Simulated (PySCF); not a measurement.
Run report: Ge2NH6Br, geometry relaxation (part 1 of 2)

- system: Ge2NH6Br, SMILES [GeH3][NH][GeH2][Br]
- method: PBE0-D3(BJ)/def2-SVP geometry optimisation, gas phase (PySCF 2.14.0)

The run did not end well. It belongs to a series of runs on one base structure; here: H on Ge replaced by Br.

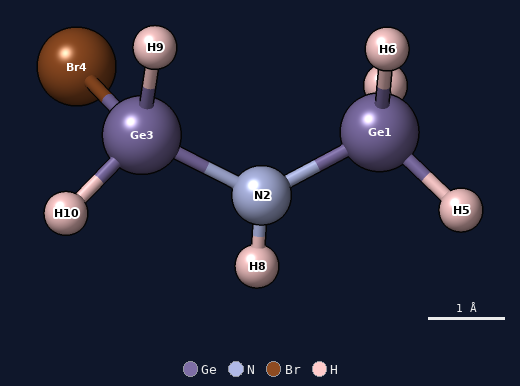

*The structure as given in the input (ball-and-stick view, seen at a tilt; atoms are numbered from 1 in the order of the input). Sticks mark near contacts.*

Bond lengths as drawn: Br–Ge 2.31 Å, Ge–H 1.50 to 1.53 Å, Ge–N 1.79 to 1.80 Å and H–N 1.00 Å.

Input file:
```
{"job": {"xc": "PBE0", "basis": "def2-SVP", "d3": "d3bj", "grid": 1, "shake": 0.01, "kind": "geom"}, "charge": 0, "multiplicity": 1}
Ge    -1.587930     0.098410     0.359270
N     -0.112850    -0.650160    -0.347400
Ge     1.500000     0.125420    -0.483220
Br     2.564620     0.310030     1.554590
H     -2.744820    -0.762760    -0.070110
H     -1.690230     1.487750    -0.262670
H     -1.523360     0.238200     1.849900
H     -0.090430    -1.649770    -0.335340
H      1.338140     1.533530    -0.967380
H      2.397310    -0.751590    -1.318690
```

The first line tells a small driver script what to run in PySCF; the rest is the geometry in Å.

Run on 1 CPU thread, shared host.

Launched with:
```bash
OMP_NUM_THREADS=1 python <driver script> task.json out
```

Log:
```
step   0  E = -6784.81431205  max force = 0.016065
step   1  E = -6784.81754741  max force = 0.004422
step   2  E = -6784.81800453  max force = 0.001319
step   3  E = -6784.81799461  max force = 0.001218
step   4  E = -6784.81801881  max force = 0.001250
step   5  E = -6784.81806202  max force = 0.000756
step   6  E = -6784.81808412  max force = 0.000777
step   7  E = -6784.81810356  max force = 0.000585
step   8  E = -6784.81811604  max force = 0.000542
step   9  E = -6784.81811972  max force = 0.000535
step  10  E = -6784.81812119  max force = 0.000559
step  11  E = -6784.81812187  max force = 0.000563
step  12  E = -6784.81812220  max force = 0.000570
step  13  E = -6784.81812235  max force = 0.000571
step  14  E = -6784.81812245  max force = 0.000571
step  15  E = -6784.81812254  max force = 0.000572
step  16  E = -6784.81812264  max force = 0.000574
step  17  E = -6784.81812273  max force = 0.000575
step  18  E = -6784.81812283  max force = 0.000577
step  19  E = -6784.81812293  max force = 0.000576
step  20  E = -6784.81812302  max force = 0.000577
step  21  E = -6784.81812311  max force = 0.000578
step  22  E = -6784.81812321  max force = 0.000578
step  23  E = -6784.81812330  max force = 0.000579
step  24  E = -6784.81812338  max force = 0.000579
step  25  E = -6784.81812347  max force = 0.000581
step  26  E = -6784.81812355  max force = 0.000582
step  27  E = -6784.81812364  max force = 0.000584
step  28  E = -6784.81812373  max force = 0.000583
step  29  E = -6784.81812382  max force = 0.000584
step  30  E = -6784.81812390  max force = 0.000584
step  31  E = -6784.81812398  max force = 0.000584
step  32  E = -6784.81812406  max force = 0.000587
step  33  E = -6784.81812414  max force = 0.000586
step  34  E = -6784.81812423  max force = 0.000587
step  35  E = -6784.81812431  max force = 0.000586
step  36  E = -6784.81812439  max force = 0.000589
step  37  E = -6784.81812446  max force = 0.000589
step  38  E = -6784.81812454  max force = 0.000590
step  39  E = -6784.81812461  max force = 0.000592
step  40  E = -6784.81812468  max force = 0.000591
step  41  E = -6784.81812476  max force = 0.000592
step  42  E = -6784.81812483  max force = 0.000592
step  43  E = -6784.81812490  max force = 0.000594
step  44  E = -6784.81812497  max force = 0.000593
step  45  E = -6784.81812505  max force = 0.000594
optimisation not converged
```

Trajectory as extended XYZ (Å, eV, eV/Å), 21 of the 46 frames kept, from step=0 to step=45:
```
10
Properties=species:S:1:pos:R:3:forces:R:3 step=0 energy=-184624.20132
Ge   -1.5879    0.0984    0.3593   -0.5013   0.6128  -0.2040
N    -0.1129   -0.6502   -0.3474    0.5142   0.0504  -0.3894
Ge    1.5000    0.1254   -0.4832    0.1970  -0.1845   0.0969
Br    2.5646    0.3100    1.5546    0.1576   0.0565   0.3723
H    -2.7448   -0.7628   -0.0701   -0.5268  -0.3502  -0.0948
H    -1.6902    1.4877   -0.2627   -0.0455   0.2485  -0.0769
H    -1.5234    0.2382    1.8499   -0.0039   0.0104   0.8261
H    -0.0904   -1.6498   -0.3353    0.0348  -0.7828   0.0294
H     1.3381    1.5335   -0.9674   -0.1044   0.6050  -0.2414
H     2.3973   -0.7516   -1.3187    0.2783  -0.2661  -0.3181
10
Properties=species:S:1:pos:R:3:forces:R:3 step=2 energy=-184624.30180
Ge   -1.2695    0.2279    0.4777    0.0253  -0.0525  -0.0089
N     0.2311   -0.5450   -0.2767   -0.0678   0.0270   0.0215
Ge    1.8404    0.2696   -0.4540    0.0370  -0.0079  -0.0238
Br    2.9353    0.5488    1.5874    0.0087   0.0036  -0.0232
H    -2.4703   -0.6391    0.0640   -0.0206   0.0046   0.0022
H    -1.3683    1.6429   -0.1123    0.0037   0.0150   0.0036
H    -1.1877    0.3062    2.0153    0.0001  -0.0051   0.0118
H     0.2737   -1.5581   -0.1966    0.0182   0.0164   0.0320
H     1.6188    1.6879   -0.9884   -0.0202   0.0071  -0.0097
H     2.7571   -0.6091   -1.3124    0.0157  -0.0083  -0.0054
10
Properties=species:S:1:pos:R:3:forces:R:3 step=4 energy=-184624.30219
Ge   -1.2713    0.2195    0.5078   -0.0217   0.0624   0.0000
N     0.2294   -0.5344   -0.2528    0.0439  -0.0643  -0.0206
Ge    1.8374    0.2716   -0.4855   -0.0281   0.0229  -0.0185
Br    2.9892    0.5856    1.5155    0.0018   0.0060  -0.0022
H    -2.4737   -0.6395    0.0812   -0.0105  -0.0046   0.0025
H    -1.3720    1.6436   -0.0624    0.0010   0.0017   0.0138
H    -1.1922    0.2763    2.0455    0.0005  -0.0071   0.0348
H     0.2809   -1.5455   -0.1600    0.0205  -0.0234   0.0244
H     1.5977    1.6788   -1.0394   -0.0041   0.0193  -0.0184
H     2.7352   -0.6242   -1.3461   -0.0032  -0.0130  -0.0159
10
Properties=species:S:1:pos:R:3:forces:R:3 step=7 energy=-184624.30449
Ge   -1.2467    0.2151    0.5618   -0.0144   0.0011   0.0181
N     0.2243   -0.5580   -0.2428   -0.0066   0.0006  -0.0167
Ge    1.8076    0.2741   -0.5439   -0.0061  -0.0049  -0.0267
Br    3.0030    0.6330    1.4231    0.0005   0.0005  -0.0010
H    -2.4776   -0.6209    0.1671    0.0089   0.0078   0.0059
H    -1.3385    1.6429   -0.0014    0.0092  -0.0050   0.0117
H    -1.1260    0.2647    2.0993    0.0047  -0.0064  -0.0068
H     0.2927   -1.5666   -0.1311    0.0124   0.0101   0.0301
H     1.5247    1.6691   -1.1128    0.0029  -0.0123  -0.0056
H     2.6971   -0.6216   -1.4155   -0.0114   0.0084  -0.0090
10
Properties=species:S:1:pos:R:3:forces:R:3 step=9 energy=-184624.30493
Ge   -1.2394    0.2163    0.5840    0.0047   0.0001   0.0100
N     0.2203   -0.5590   -0.2392   -0.0191  -0.0027  -0.0275
Ge    1.7978    0.2723   -0.5679   -0.0014  -0.0019  -0.0041
Br    3.0079    0.6394    1.3892    0.0028   0.0006  -0.0076
H    -2.4766   -0.6152    0.2024   -0.0004   0.0048   0.0035
H    -1.3309    1.6448    0.0240    0.0042   0.0026   0.0095
H    -1.0992    0.2618    2.1194    0.0034  -0.0046   0.0039
H     0.2932   -1.5663   -0.1197    0.0122   0.0027   0.0267
H     1.5097    1.6635   -1.1422   -0.0018  -0.0017  -0.0064
H     2.6778   -0.6257   -1.4460   -0.0047   0.0000  -0.0081
10
Properties=species:S:1:pos:R:3:forces:R:3 step=11 energy=-184624.30499
Ge   -1.2372    0.2171    0.5894    0.0053   0.0003   0.0102
N     0.2188   -0.5596   -0.2390   -0.0183  -0.0039  -0.0290
Ge    1.7953    0.2713   -0.5736   -0.0015  -0.0015  -0.0034
Br    3.0094    0.6402    1.3807    0.0027   0.0003  -0.0073
H    -2.4769   -0.6124    0.2113   -0.0007   0.0048   0.0033
H    -1.3284    1.6461    0.0306    0.0041   0.0027   0.0091
H    -1.0918    0.2613    2.1242    0.0030  -0.0044   0.0043
H     0.2924   -1.5666   -0.1177    0.0121   0.0039   0.0256
H     1.5060    1.6618   -1.1488   -0.0023  -0.0013  -0.0059
H     2.6730   -0.6272   -1.4533   -0.0044  -0.0009  -0.0070
10
Properties=species:S:1:pos:R:3:forces:R:3 step=14 energy=-184624.30501
Ge   -1.2366    0.2173    0.5909    0.0049   0.0005   0.0107
N     0.2183   -0.5598   -0.2389   -0.0183  -0.0036  -0.0294
Ge    1.7946    0.2710   -0.5751   -0.0010  -0.0012  -0.0035
Br    3.0099    0.6404    1.3783    0.0025   0.0002  -0.0072
H    -2.4770   -0.6115    0.2138   -0.0007   0.0048   0.0032
H    -1.3276    1.6465    0.0324    0.0041   0.0026   0.0089
H    -1.0897    0.2612    2.1256    0.0030  -0.0044   0.0042
H     0.2921   -1.5668   -0.1172    0.0121   0.0035   0.0255
H     1.5049    1.6612   -1.1506   -0.0023  -0.0014  -0.0057
H     2.6716   -0.6277   -1.4554   -0.0043  -0.0011  -0.0067
10
Properties=species:S:1:pos:R:3:forces:R:3 step=16 energy=-184624.30501
Ge   -1.2364    0.2174    0.5914    0.0048   0.0005   0.0109
N     0.2182   -0.5599   -0.2389   -0.0183  -0.0035  -0.0295
Ge    1.7944    0.2709   -0.5756   -0.0009  -0.0011  -0.0035
Br    3.0100    0.6405    1.3776    0.0025   0.0002  -0.0072
H    -2.4770   -0.6112    0.2147   -0.0007   0.0048   0.0032
H    -1.3273    1.6466    0.0331    0.0041   0.0026   0.0089
H    -1.0890    0.2611    2.1261    0.0030  -0.0044   0.0041
H     0.2920   -1.5668   -0.1171    0.0121   0.0034   0.0254
H     1.5045    1.6611   -1.1512   -0.0023  -0.0014  -0.0057
H     2.6712   -0.6278   -1.4561   -0.0043  -0.0011  -0.0066
10
Properties=species:S:1:pos:R:3:forces:R:3 step=18 energy=-184624.30502
Ge   -1.2361    0.2175    0.5919    0.0047   0.0006   0.0110
N     0.2180   -0.5600   -0.2389   -0.0184  -0.0034  -0.0297
Ge    1.7941    0.2708   -0.5762   -0.0006  -0.0010  -0.0034
Br    3.0101    0.6406    1.3767    0.0024   0.0001  -0.0071
H    -2.4770   -0.6108    0.2155   -0.0007   0.0048   0.0032
H    -1.3270    1.6467    0.0337    0.0042   0.0026   0.0088
H    -1.0882    0.2611    2.1265    0.0030  -0.0044   0.0041
H     0.2919   -1.5669   -0.1169    0.0121   0.0032   0.0253
H     1.5041    1.6609   -1.1518   -0.0024  -0.0014  -0.0057
H     2.6707   -0.6280   -1.4567   -0.0043  -0.0011  -0.0066
10
Properties=species:S:1:pos:R:3:forces:R:3 step=20 energy=-184624.30502
Ge   -1.2359    0.2176    0.5924    0.0049   0.0005   0.0110
N     0.2179   -0.5601   -0.2389   -0.0183  -0.0035  -0.0297
Ge    1.7939    0.2707   -0.5767   -0.0009  -0.0011  -0.0035
Br    3.0103    0.6406    1.3759    0.0024   0.0001  -0.0070
H    -2.4771   -0.6105    0.2164   -0.0007   0.0048   0.0032
H    -1.3267    1.6469    0.0343    0.0042   0.0026   0.0088
H    -1.0875    0.2611    2.1270    0.0030  -0.0043   0.0041
H     0.2918   -1.5669   -0.1167    0.0121   0.0035   0.0252
H     1.5037    1.6607   -1.1525   -0.0023  -0.0014  -0.0056
H     2.6702   -0.6282   -1.4574   -0.0043  -0.0011  -0.0064
10
Properties=species:S:1:pos:R:3:forces:R:3 step=22 energy=-184624.30503
Ge   -1.2357    0.2177    0.5930    0.0049   0.0004   0.0110
N     0.2177   -0.5601   -0.2389   -0.0183  -0.0035  -0.0297
Ge    1.7936    0.2705   -0.5773   -0.0010  -0.0012  -0.0035
Br    3.0104    0.6407    1.3751    0.0025   0.0001  -0.0070
H    -2.4771   -0.6102    0.2173   -0.0007   0.0048   0.0031
H    -1.3264    1.6470    0.0350    0.0042   0.0026   0.0088
H    -1.0867    0.2610    2.1275    0.0029  -0.0043   0.0041
H     0.2917   -1.5670   -0.1166    0.0121   0.0037   0.0251
H     1.5033    1.6605   -1.1531   -0.0023  -0.0014  -0.0055
H     2.6698   -0.6283   -1.4582   -0.0043  -0.0012  -0.0063
10
Properties=species:S:1:pos:R:3:forces:R:3 step=25 energy=-184624.30503
Ge   -1.2353    0.2178    0.5937    0.0049   0.0004   0.0112
N     0.2175   -0.5602   -0.2389   -0.0184  -0.0033  -0.0299
Ge    1.7933    0.2704   -0.5780   -0.0008  -0.0011  -0.0035
Br    3.0106    0.6408    1.3739    0.0024   0.0001  -0.0069
H    -2.4772   -0.6097    0.2185   -0.0007   0.0048   0.0031
H    -1.3260    1.6472    0.0359    0.0042   0.0025   0.0087
H    -1.0857    0.2609    2.1282    0.0029  -0.0043   0.0040
H     0.2916   -1.5670   -0.1163    0.0121   0.0035   0.0251
H     1.5027    1.6603   -1.1540   -0.0023  -0.0014  -0.0055
H     2.6691   -0.6286   -1.4591   -0.0042  -0.0012  -0.0062
```

Run time: the PBE0-D3(BJ)/def2-SVP geometry optimisation behind this (10 atoms in its input) lasted 5.1 min of wall time on one thread of Intel Xeon 6975P-C, with a peak memory of 0.65 GiB. The machine was shared, so the time is rough.
